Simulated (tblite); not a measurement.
Polarizability calculation of C2H2BF2

- system: C2H2BF2, multiplicity 2
- method: GFN2-xTB, U-SCC (tblite 0.8.0)

The geometry comes from this level: GFN2-xTB.

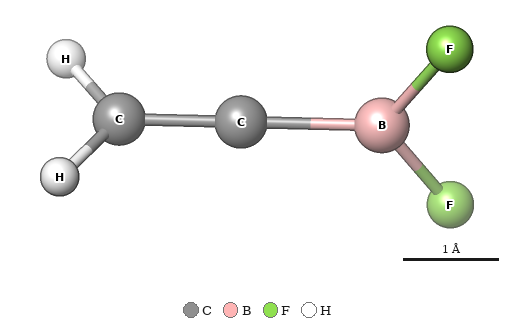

Fig. 1: The input geometry (ball-and-stick view, seen at a tilt). Bond lengths as drawn: B–C 1.48 Å, B–F 1.33 Å, C–C 1.28 Å and C–H 1.09 Å.

Results in brief:

- outcome: converged
- total energy: −15.989804 hartree
- basis functions: 22
- largest force: 0.279 eV/Å
- dipole moment: 3.57 D
- hardware: 1 thread of Intel Xeon @ 2.70GHz, 189 GiB of memory available, shared host
- peak memory: 0.067 GiB

Input file (job.py):
```python
import json
import numpy as np
from tblite.interface import Calculator
from tblite.library import ffi
from tblite.interface import symbols_to_numbers

symbols = list(map(str, np.loadtxt("start.xyz", skiprows=2, usecols=0, dtype=str, ndmin=1)))
numbers = np.array(symbols_to_numbers(symbols))
positions = np.loadtxt("start.xyz", skiprows=2, usecols=(1, 2, 3), ndmin=2) / 0.52917721

def dipole(field):
    calc = Calculator("GFN2-xTB", numbers, positions, charge=0, uhf=1)
    calc.set("verbosity", 0)
    calc.set("accuracy", 0.01)
    calc.add("spin-polarization", 1.0)
    calc.add("electric-field", ffi.new("double[3]", list(field)))
    return calc.singlepoint()

F = 0.001  # field step, atomic units
sp = dipole([0.0, 0.0, 0.0])
alpha = np.array([(dipole(F * v).get('dipole') - dipole(-F * v).get('dipole')) / (2 * F) for v in np.eye(3)])
print(f"E = {sp.get('energy'):.8f} Eh")
print("polarizability tensor (bohr^3)")
for row in alpha:
    print("".join(f"{v:12.4f}" for v in row))
w = np.linalg.eigvalsh((alpha + alpha.T) / 2)
print("principal values", np.round(w, 3), " isotropic %.3f" % w.mean())
out = {k: np.asarray(sp.get(k)).tolist() for k in ("energy", "gradient", "charges", "dipole", "orbital-energies", "orbital-occupations")}
out.update(symbols=symbols, positions=(positions * 0.529177210903).tolist(), alpha=alpha.tolist())
json.dump(out, open("results.json", "w"))
```

File start.xyz:
```
7

C     -0.359710     1.128800     0.755220
C     -0.030770     0.097780     0.065760
B      0.348880    -1.094070    -0.732350
F     -0.541770    -1.830850    -1.391730
F      1.607380    -1.511600    -0.845570
H     -0.620850     1.078750     1.807610
H     -0.403150     2.131180     0.341060
```

Command:
```bash
python job.py
```

The program's output:
```
E = -15.98980429 Eh
polarizability tensor (bohr^3)
     16.3361     -6.6608     -4.4783
     -6.6607     35.1490     13.9480
     -4.4782     13.9479     23.6385
principal values [14.205 14.308 46.61 ]  isotropic 25.041
```

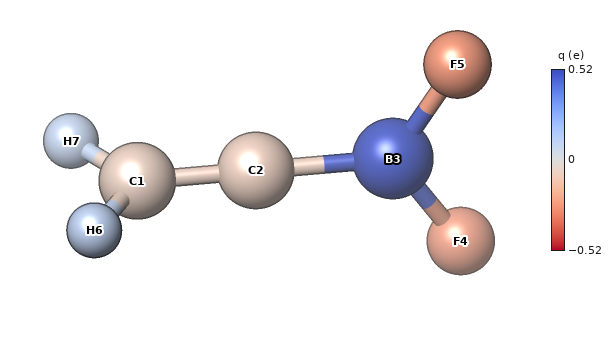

Fig. 2: Mulliken charges, as the colour of each atom (ball-and-stick view, seen at a tilt; atoms are numbered from 1 in the order of the input). By element: C −0.08 to −0.07, B +0.50, F −0.27 and H +0.10 e.

Timing: the tblite run behind this (7 atoms in its input) took 0.2 s on one thread of Intel Xeon at 2.7 GHz. The machine was shared with other jobs, which can slow a run.
